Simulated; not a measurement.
Input file:

```
crystal:
  periodic: [false, false, false]
  atoms:
    - { symbol: C, position_ang: [-0.68616, 1.80963, 0.26519] }
    - { symbol: "N", position_ang: [-0.49506, 0.57211, 0.47535] }
    - { symbol: C, position_ang: [0.28983, -0.17557, -0.34773] }
    - { symbol: Si, position_ang: [0.49057, -1.8929, 0.04002] }
    - { symbol: H, position_ang: [-1.31621, 2.35655, 0.94826] }
    - { symbol: H, position_ang: [-0.24666, 2.3636, -0.57142] }
    - { symbol: H, position_ang: [0.76804, 0.2994, -1.21205] }
    - { symbol: H, position_ang: [1.31671, -2.77601, -0.77495] }
    - { symbol: H, position_ang: [-0.12105, -2.5568, 1.17734] }
basis:
  gaussian: { orbitals: def2-SVP }
hamiltonian:
  xc: pbe0
  dispersion: d4
relax:
  f_tol: 0.015
  max_steps: 40
output:
  orbitals: {}
```

Launched as:

```sh
dft run input.yaml --threads 1 --pin off --max-ram 2048MiB --backend cpu --events-out ev --progress --plain --runs-dir out
```

The fields are those of the relaxed geometry.

Theory: RKS PBE0-D4/def2-SVP.

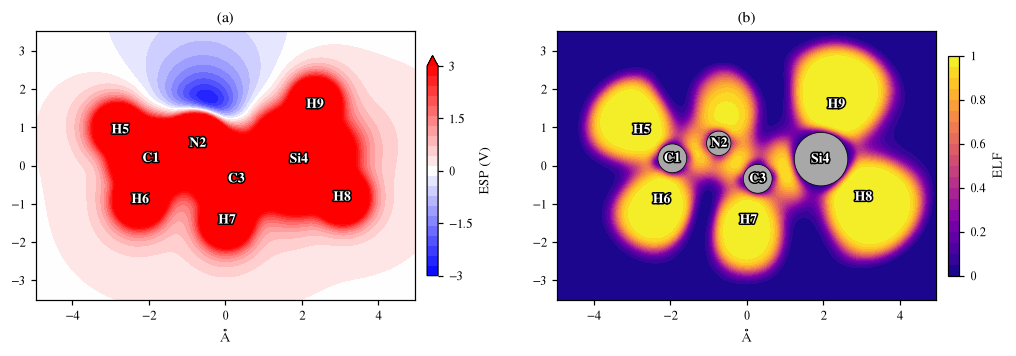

C$_{2}$H$_{5}$NSi (SMILES C=NC=[SiH2]). (a) electrostatic potential; (b) electron localisation function on the molecular plane. Grey discs cover the atomic cores in the ELF map.

**Interpret the plot.**

Atoms in the plane: C, N, Si and H.
C–N (1.28 Å): the ELF peaks at about 0.90 between the atoms (a covalent bond).
C–Si (1.73 Å): the ELF peaks at about 0.95 between the atoms, as expected for localised, covalent bonding.
C–H (1.10 Å): the ELF climbs to about 1 towards the hydrogen, as it does in any bond to H; an ordinary covalent bond to hydrogen.
C–N (1.38 Å): the ELF peaks at about 0.90 between the atoms; a covalent bond.
Si–H (1.48 Å): the ELF climbs to about 1 towards the hydrogen.
The ELF also peaks beside N2, away from the bonds: lone-pair regions.
Outside the dense part of the molecule the potential is most negative (−2.7 V) near N2.

Cost: the PBE0-D4/def2-SVP relaxation behind this (9 atoms in its input) took 11 s (wall time) on one thread of AMD EPYC 9R45 (Zen 5), with a peak memory of 0.18 GiB. The host was shared, so the time is rough. The program was a development build.
